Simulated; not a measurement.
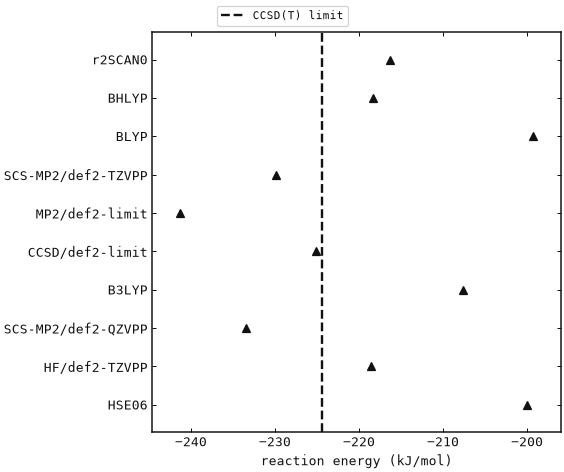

Electronic reaction energy of CH₈OSi₂ (C[SiH2][SiH2]O) + C₂H₇FSi (FCC[SiH3]) → C₂H₁₀OSi₂ (O[SiH2]CC[SiH3]) + CH₅FSi (C[SiH2]F) (SMILES in brackets) at several levels (functionals in def2-TZVPP unless a basis is named), isolated molecules at PBE0-D4 triple-zeta geometries, minima by their frequencies, no zero-point or thermal terms. The line is frozen-core CCSD(T) at the basis limit (MP2 extrapolated from triple and quadruple zeta, plus CCSD(T) less MP2 in a smaller set). The distance of SCS-MP2/def2-TZVPP and SCS-MP2/def2-QZVPP to the limit includes basis error. The limit lies 4.6 kJ/mol from CCSD(T)/def2-TZVPP, so the line itself is uncertain by a part of that.

Which level comes closest to the line (CCSD(T) limit), and which misses most?

Closest CCSD/def2-limit (−225.1 kJ/mol), against −224.4 kJ/mol; farthest BLYP (−199.3 kJ/mol).

Give the values.

| level | kJ/mol | less CCSD(T) limit |
| --- | --- | --- |
| r2SCAN0 | −216.3 | 8.0 |
| BHLYP | −218.3 | 6.0 |
| BLYP | −199.3 | 25.1 |
| SCS-MP2/def2-TZVPP | −229.8 | −5.5 |
| MP2/def2-limit | −241.3 | −16.9 |
| CCSD/def2-limit | −225.1 | −0.7 |
| B3LYP | −207.6 | 16.8 |
| SCS-MP2/def2-QZVPP | −233.5 | −9.1 |
| HF/def2-TZVPP | −218.5 | 5.8 |
| HSE06 | −200.0 | 24.4 |
| CCSD(T) limit | −224.4 | 0.0 |

Known limits of this run: one conformer of each flexible molecule.
